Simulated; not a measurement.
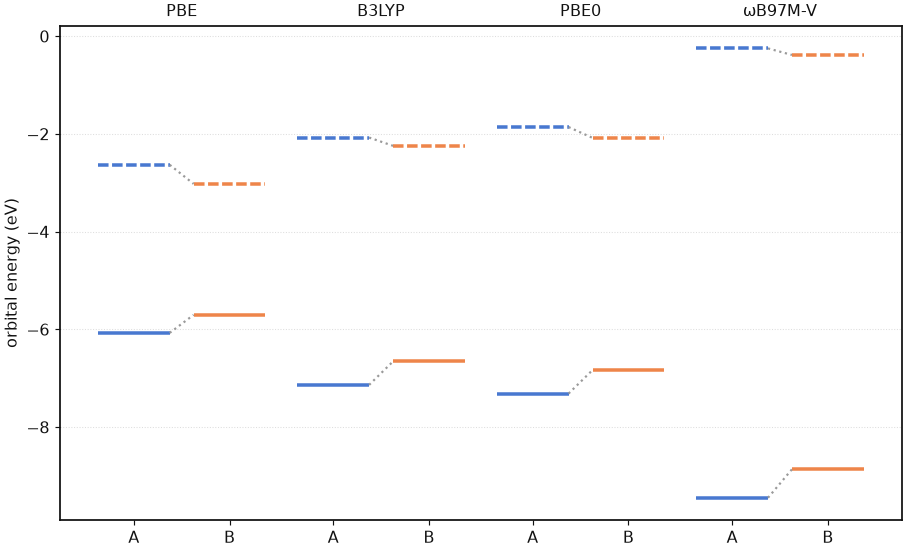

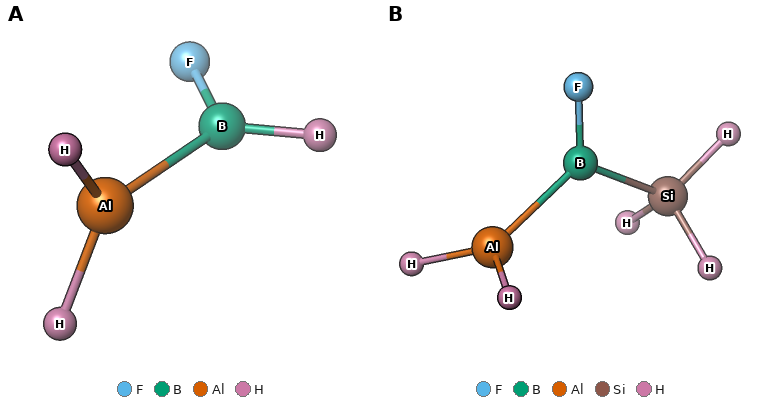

One change: A, AlBH₃F (SMILES F[BH][AlH2]), becomes B, AlBSiH₅F (SMILES F[B]([AlH2])[SiH3]). H on B is replaced by SiH₃. HOMO (solid) and LUMO (dashed) computed in def2-TZVPP at PBE0-D4/def2-TZVP geometries, both minima by their frequencies, gas phase.

What does the change do to HOMO and LUMO?

PBE: the HOMO rises by 0.37 eV, the LUMO falls by 0.39 eV, and the separation goes from 3.44 to 2.68 eV. B3LYP: the HOMO rises by 0.48 eV, the LUMO falls by 0.17 eV, and the separation goes from 5.06 to 4.41 eV. PBE0: the HOMO rises by 0.48 eV, the LUMO falls by 0.22 eV, and the separation goes from 5.46 to 4.75 eV. ωB97M-V: the HOMO rises by 0.58 eV, the LUMO falls by 0.13 eV, and the separation goes from 9.20 to 8.48 eV.

Do the functionals agree on the effect?

They agree on the direction for both levels; the HOMO shift lies between 0.37 and 0.58 eV and the LUMO shift between −0.39 and −0.13 eV, while the separations themselves differ by up to 5.8 eV between functionals.
